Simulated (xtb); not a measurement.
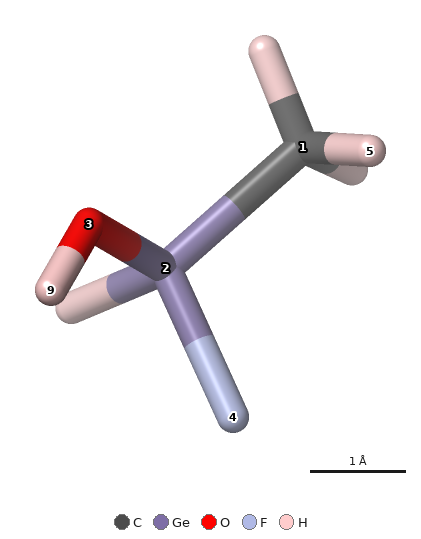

The structure as given in the input (stick view, seen at a tilt; atoms are numbered from 1 in the order of the input). Sticks mark near contacts. Bond lengths as drawn: C–Ge 1.96 Å, C–H 1.09 Å, F–Ge 1.77 Å, Ge–H 1.51 Å, Ge–O 1.73 Å and H–O 0.96 Å.

## Frequency calculation, with input and output: CH5FGeO

The run: frequency calculation of CH5FGeO. Method and program: GFN2-xTB (xtb 6.7.1 later snapshot).

The geometry was optimised with GFN2-xTB.

## Input file (input.xyz)
```
9
CH5FGeO
C     -0.68600     1.00368    -0.59310
Ge     0.02640    -0.65738     0.17336
O      1.12808    -0.24916     1.44724
F      1.06893    -1.43822    -1.02116
H      0.14249     1.57205    -1.00868
H     -1.16368     1.59508     0.18138
H     -1.40525     0.79890    -1.38011
H     -0.86552    -1.81101     0.56760
H      1.84314    -0.86014     1.61635
```

## File input.inp
```
$chrg 0
$spin 0
$end
```

Hardware: 1 thread of Arm Neoverse V1, 24 GiB of memory available, shared host.

Command:
```bash
xtb input.xyz -I input.inp --hess --raman --ptb -P 1 > run.log 2> xtb.err
```

## Output
```
* xtb version 6.7.1
   ID    Z sym.   atoms
    1    6 C      1
    2   32 Ge     2
    3    8 O      3
    4    9 F      4
    5    1 H      5-9

           -------------------------------------------------
          |                Calculation Setup                |
           -------------------------------------------------

          program call               : xtb input.xyz -I input.inp --hess --raman --ptb -P 1
          coordinate file            : input.xyz
          omp threads                :                     1

           -------------------------------------------------
          |                 G F N 2 - x T B                 |
           -------------------------------------------------

      * Hamiltonian:
        H0-scaling (s, p, d)           1.850000    2.230000    2.230000
        zeta-weighting                 0.500000
      * Dispersion:
        s8                             2.700000
        a1                             0.520000
        a2                             5.000000
        s9                             5.000000
      * Repulsion:
        kExp                           1.500000    1.000000
        rExp                           1.000000
      * Coulomb:
        alpha                          2.000000
        third order                    shell-resolved
        anisotropic                    true
        a3                             3.000000
        a5                             4.000000
        cn-shift                       1.200000
        cn-exp                         4.000000
        max-rad                        5.000000

          ...................................................
          :                      SETUP                      :
          :.................................................:
          :  # basis functions                  27          :
          :  # atomic orbitals                  26          :
          :  # shells                           14          :
          :  # electrons                        26          :
          :  max. iterations                   250          :
          :  Hamiltonian                  GFN2-xTB          :
          :  restarted?                      false          :
          :  GBSA solvation                  false          :
          :  PC potential                    false          :
          :  electronic temp.          300.0000000     K    :
          :  accuracy                    1.0000000          :
          :  -> integral cutoff          0.2500000E+02      :
          :  -> integral neglect         0.1000000E-07      :
          :  -> SCF convergence          0.1000000E-05 Eh   :
          :  -> wf. convergence          0.1000000E-03 e    :
          :  Broyden damping             0.4000000          :
          :  net charge                          0          :
          :  unpaired electrons                  0          :
          ...................................................

 iter      E             dE          RMSdq      gap      omega  full diag
   1    -15.2156986 -0.152157E+02  0.666E+00    6.98       0.0  T
   2    -15.1260731  0.896255E-01  0.854E+00    9.03       1.0  T
   3    -15.5591008 -0.433028E+00  0.340E+00    8.13       1.0  T
   4    -15.5723105 -0.132097E-01  0.521E-01    7.91       1.0  T
   5    -15.5733194 -0.100892E-02  0.236E-01    7.95       1.0  T
   6    -15.5731481  0.171301E-03  0.204E-01    7.93       1.0  T
   7    -15.5733364 -0.188287E-03  0.348E-02    7.95       1.0  T
   8    -15.5733408 -0.442912E-05  0.121E-02    7.95       2.8  T
   9    -15.5733409 -0.530287E-07  0.708E-03    7.95       4.7  T
  10    -15.5733410 -0.817904E-07  0.796E-04    7.95      41.9  T
  11    -15.5733410 -0.582570E-09  0.575E-04    7.95      57.9  T

   *** convergence criteria satisfied after 11 iterations ***

         #    Occupation            Energy/Eh            Energy/eV
      -------------------------------------------------------------
         1        2.0000           -0.7775962             -21.1595
       ...           ...                  ...                  ...
         7        2.0000           -0.4973147             -13.5326
         8        2.0000           -0.4882088             -13.2848
         9        2.0000           -0.4858621             -13.2210
        10        2.0000           -0.4760481             -12.9539
        11        2.0000           -0.4660588             -12.6821
        12        2.0000           -0.4608763             -12.5411
        13        2.0000           -0.4326704             -11.7736 (HOMO)
        14                         -0.1406423              -3.8271 (LUMO)
        15                         -0.0958348              -2.6078
        16                         -0.0576835              -1.5696
        17                         -0.0039745              -0.1082
        18                          0.0976733               2.6578
       ...                                ...                  ...
        26                          1.1008188              29.9548
      -------------------------------------------------------------
                  HL-Gap            0.2920281 Eh            7.9465 eV
             Fermi-level           -0.2866564 Eh           -7.8003 eV

 SCC (total)                   0 d,  0 h,  0 min,  0.004 sec
 SCC setup                      ...        0 min,  0.000 sec (  1.678%)
 Dispersion                     ...        0 min,  0.000 sec (  0.888%)
 classical contributions        ...        0 min,  0.000 sec (  0.195%)
 integral evaluation            ...        0 min,  0.000 sec ( 13.353%)
 iterations                     ...        0 min,  0.002 sec ( 57.449%)
 molecular gradient             ...        0 min,  0.001 sec ( 24.284%)
 printout                       ...        0 min,  0.000 sec (  1.847%)

         :::::::::::::::::::::::::::::::::::::::::::::::::::::
         ::                     SUMMARY                     ::
         :::::::::::::::::::::::::::::::::::::::::::::::::::::
         :: total energy             -15.483443909546 Eh    ::
         :: gradient norm              0.000028378691 Eh/a0 ::
         :: HOMO-LUMO gap              7.946487826220 eV    ::
         ::.................................................::
         :: SCC energy               -15.573338233482 Eh    ::
         :: -> isotropic ES            0.032170978630 Eh    ::
         :: -> anisotropic ES         -0.000267164114 Eh    ::
         :: -> anisotropic XC          0.001608333568 Eh    ::
         :: -> dispersion             -0.003787228335 Eh    ::
         :: repulsion energy           0.089894323936 Eh    ::
         :: add. restraining           0.000000000000 Eh    ::
         :: total charge              -0.000000000000 e     ::
         :::::::::::::::::::::::::::::::::::::::::::::::::::::

           -------------------------------------------------
          |                Numerical Hessian                |
           -------------------------------------------------
step length          :   0.00500
SCC accuracy         :   0.30000
Hessian scale factor :   1.00000
frozen atoms in %    :   0.00000    0
RMS gradient         :   0.00003
estimated CPU  time      0.00 min
Hessian matrix computed using GFN2-xTB.

           -------------------------------------------------
          |                      P T B                      |
           -------------------------------------------------

                              @@@ @

Calculating vibrational intensities using PTB ...
estimated CPU  time      0.02 min
... done.

writing file <hessian>, containing the non-mass-weighted Hessian matrix in atomic units (Eₕ/Bohr²).

 projected vibrational frequencies (cm⁻¹)
eigval :       -0.00    -0.00    -0.00    -0.00     0.00     0.00
eigval :       62.45   147.71   166.21   199.96   252.72   451.52
eigval :      557.91   591.34   610.17   637.23   750.14   790.84
eigval :      814.53  1303.23  1430.32  1433.75  1883.60  3014.46
eigval :     3032.20  3037.63  3637.48
           -------------------------------------------------
          |                Property Printout                |
           -------------------------------------------------

    * Orbital Energies and Occupations

         #    Occupation            Energy/Eh            Energy/eV
      -------------------------------------------------------------
         1        2.0000           -0.7775942             -21.1594
         2        2.0000           -0.6935355             -18.8721
         3        2.0000           -0.6422304             -17.4760
         4        2.0000           -0.5951599             -16.1951
         5        2.0000           -0.5527718             -15.0417
         6        2.0000           -0.5000737             -13.6077
         7        2.0000           -0.4973151             -13.5326
         8        2.0000           -0.4882087             -13.2848
         9        2.0000           -0.4858621             -13.2210
        10        2.0000           -0.4760468             -12.9539
        11        2.0000           -0.4660581             -12.6821
        12        2.0000           -0.4608753             -12.5411
        13        2.0000           -0.4326676             -11.7735 (HOMO)
        14                         -0.1406383              -3.8270 (LUMO)
        15                         -0.0958299              -2.6077
        16                         -0.0576790              -1.5695
        17                         -0.0039687              -0.1080
        18                          0.0976785               2.6580
        19                          0.1246407               3.3916
        20                          0.1640212               4.4632
        21                          0.1748046               4.7567
        22                          0.1959498               5.3321
        23                          0.2094381               5.6991
        24                          0.6843585              18.6223
       ...                                ...                  ...
        26                          1.1008250              29.9550
      -------------------------------------------------------------
                  HL-Gap            0.2920293 Eh            7.9465 eV
             Fermi-level           -0.2866529 Eh           -7.8002 eV

     #   Z          covCN         q      C6AA      α(0)
     1   6          3.663    -0.142    23.537     6.959
     2  32          3.325     0.340   178.335    24.658
     3   8          1.587    -0.453    21.938     6.321
     4   9          0.714    -0.307    12.407     4.159
     5   1          0.925     0.085     1.931     2.173
     6   1          0.925     0.069     2.091     2.261
     7   1          0.925     0.066     2.135     2.285
     8   1          0.935     0.016     2.795     2.614
     9   1          0.811     0.325     0.649     1.265

 Mol. C6AA /au·bohr⁶  :       1076.539915
 Mol. C8AA /au·bohr⁸  :      44613.881369
 Mol. α(0) /au        :         52.695757

Wiberg/Mayer (AO) data.
largest (>0.10) Wiberg bond orders for each atom

 ---------------------------------------------------------------------------
     #   Z sym  total        # sym  WBO       # sym  WBO       # sym  WBO
 ---------------------------------------------------------------------------
     1   6      3.994 --     7      0.967     6      0.966     5      0.954
                             2      0.879     8      0.118
     2  32      3.965 --     3      1.178     4      1.028     1      0.879
                             8      0.771
     3   8      2.213 --     2      1.178     9      0.865
     4   9      1.170 --     2      1.028
     5   1      0.993 --     1      0.954
     6   1      0.995 --     1      0.966
     7   1      0.996 --     1      0.967
     8   1      1.000 --     2      0.771     1      0.118
     9   1      0.894 --     3      0.865
 ---------------------------------------------------------------------------

Topologies differ in total number of bonds
Writing topology from bond orders to xtbtopo.mol

molecular dipole:
                 x           y           z       tot (Debye)
 q only:       -0.581       0.332       0.326
   full:       -0.639       0.388       0.369       2.120
molecular quadrupole (traceless):
                xx          xy          yy          xz          yz          zz
 q only:        1.562       0.087       0.027       3.218      -4.801      -1.590
  q+dip:        2.013       0.289       0.228       3.445      -5.917      -2.240
   full:        2.239      -0.399      -0.198       3.845      -5.974      -2.041

           -------------------------------------------------
          |               Frequency Printout                |
           -------------------------------------------------
 projected vibrational frequencies (cm⁻¹)
eigval :       -0.00    -0.00    -0.00    -0.00     0.00     0.00
eigval :       62.45   147.71   166.21   199.96   252.72   451.52
eigval :      557.91   591.34   610.17   637.23   750.14   790.84
eigval :      814.53  1303.23  1430.32  1433.75  1883.60  3014.46
eigval :     3032.20  3037.63  3637.48
 reduced masses (amu)
    1:      4.24    2:      9.46    3:     12.49    4:     16.05    5:      7.04    6:      4.55
    7:      1.04    8:      3.54    9:      3.01   10:      2.68   11:      1.91   12:     15.67
   13:      5.19   14:      5.57   15:      1.10   16:      1.14   17:      1.15   18:      1.21
   19:      1.19   20:      1.18   21:      1.06   22:      1.06   23:      1.02   24:      1.06
   25:      1.07   26:      1.09   27:      1.07
 IR intensities (km·mol⁻¹)
    1:      0.72    2:      0.41    3:      0.39    4:      0.07    5:      0.11    6:      0.99
    7:      0.71    8:      3.34    9:     63.69   10:      8.79   11:    128.17   12:    105.04
   13:     90.86   14:     87.79   15:     74.79   16:     65.29   17:     22.34   18:     85.72
   19:    128.52   20:     16.95   21:      7.70   22:      6.08   23:    153.24   24:      2.82
   25:      1.69   26:      3.63   27:    150.05
 Raman intensities (Ä⁴*amu⁻¹)
    1:      0.11    2:      0.02    3:      0.03    4:      0.00    5:      0.04    6:      0.20
    7:      0.01    8:      0.86    9:      1.82   10:      1.05   11:      0.82   12:      8.11
   13:     21.30   14:     11.82   15:     10.19   16:     11.91   17:      2.14   18:      1.99
   19:      3.16   20:      1.14   21:      3.25   22:      3.63   23:    243.36   24:     97.90
Molecule has no symmetry elements
It seems to be the C1 point group
   25:     81.73   26:     58.86   27:     55.35
 output can be read by thermo (or use thermo option).
 writing <g98.out> molden fake output.
 recommended (thermochemical) frequency scaling factor: 1.0
           -------------------------------------------------
          |             Thermodynamic Functions             |
           -------------------------------------------------

c1  symmetry found (for desy threshold:  0.10E+00) used in thermo

          ...................................................
          :                      SETUP                      :
          :.................................................:
          :  # frequencies                          21      :
          :  # imaginary freq.                       0      :
          :  linear?                             false      :
          :  only rotor calc.                    false      :
          :  symmetry                               c1      :
          :  rotational number                       1      :
          :  scaling factor                  1.0000000      :
          :  rotor cutoff                   50.0000000 cm⁻¹ :
          :  imag. cutoff                  -20.0000000 cm⁻¹ :
          :.................................................:

    mode    ω/cm⁻¹     T·S(HO)/kcal·mol⁻¹    T·S(FR)/kcal·mol⁻¹   T·S(vib)
   ------------------------------------------------------------------------
       1     62.45    -1.30540 ( 70.87%)    -0.99000 ( 29.13%)    -1.21353
       2    147.71    -0.80546 ( 98.70%)    -0.73536 (  1.30%)    -0.80456
       3    166.21    -0.73878 ( 99.19%)    -0.70043 (  0.81%)    -0.73847
       4    199.96    -0.63609 ( 99.61%)    -0.64571 (  0.39%)    -0.63612
       5    252.72    -0.51029 ( 99.85%)    -0.57639 (  0.15%)    -0.51039
   ------------------------------------------------------------------------

   temp. (K)  partition function   enthalpy   heat capacity  entropy
                                   cal/mol     cal/K/mol   cal/K/mol   J/K/mol
 298.15  VIB   47.9                 2696.395     16.930     16.421
         ROT  0.897E+05              888.727      2.981     25.643
         INT  0.430E+07             3585.123     19.911     42.064
         TR   0.426E+26             1481.212      4.968     40.375
         TOT                        5066.3352    24.8788    82.4392   344.9257

       T/K    H(0)-H(T)+PV         H(T)/Eh          T*S/Eh         G(T)/Eh
   ------------------------------------------------------------------------
    298.15    0.807372E-02    0.645846E-01    0.391695E-01    0.254151E-01
   ------------------------------------------------------------------------

         :::::::::::::::::::::::::::::::::::::::::::::::::::::
         ::                  THERMODYNAMIC                  ::
         :::::::::::::::::::::::::::::::::::::::::::::::::::::
         :: total free energy         -15.458028837547 Eh   ::
         ::.................................................::
         :: total energy              -15.483443910664 Eh   ::
         :: zero point energy           0.056510889991 Eh   ::
         :: G(RRHO) w/o ZPVE           -0.031095816874 Eh   ::
         :: G(RRHO) contrib.            0.025415073117 Eh   ::
         :::::::::::::::::::::::::::::::::::::::::::::::::::::

           -------------------------------------------------
          | TOTAL ENERGY              -15.483443910664 Eh   |
          | TOTAL ENTHALPY            -15.418859301624 Eh   |
          | TOTAL FREE ENERGY         -15.458028837547 Eh   |
          | GRADIENT NORM               0.000027743109 Eh/α |
          | HOMO-LUMO GAP               7.946521387664 eV   |
           -------------------------------------------------

------------------------------------------------------------------------
------------------------------------------------------------------------
 total:
 *  cpu-time:     0 d,  0 h,  0 min,  1.486 sec
 * ratio c/w:     1.000 speedup
 SCF:
 *  cpu-time:     0 d,  0 h,  0 min,  0.004 sec
 * ratio c/w:     1.000 speedup
 analytical hessian:
 *  cpu-time:     0 d,  0 h,  0 min,  1.474 sec
 * ratio c/w:     1.000 speedup
```

## Standard error
```
normal termination of xtb
```

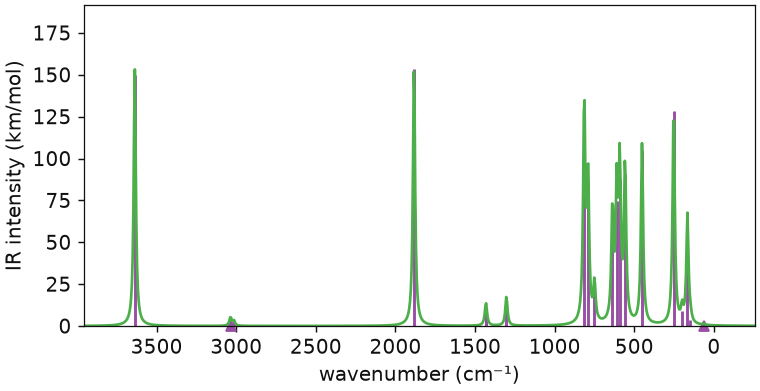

Harmonic infrared spectrum, unscaled: sticks (degenerate modes added up, dark ones marked on the axis) with a Lorentzian envelope of 16 cm⁻¹ full width, scaled to the tallest stick. 21 modes from 62 to 3637 cm⁻¹, none imaginary. The strongest line is at 1884 cm⁻¹ (153 km/mol).

## Results in brief

| quantity | value |
| --- | --- |
| outcome | converged |
| electrons treated | 26 |
| total energy | −15.483444 hartree |
| dispersion energy | −0.003787 hartree |
| basis functions | 27 |
| HOMO | −11.77 eV |
| LUMO | −3.83 eV |
| zero-point energy | 0.056511 hartree |
| dipole moment | 2.12 D |
| wavenumbers, lowest and highest | 62 and 3637 cm⁻¹ |
| wall time | 1.5 s |
| peak memory | 0.076 GiB |
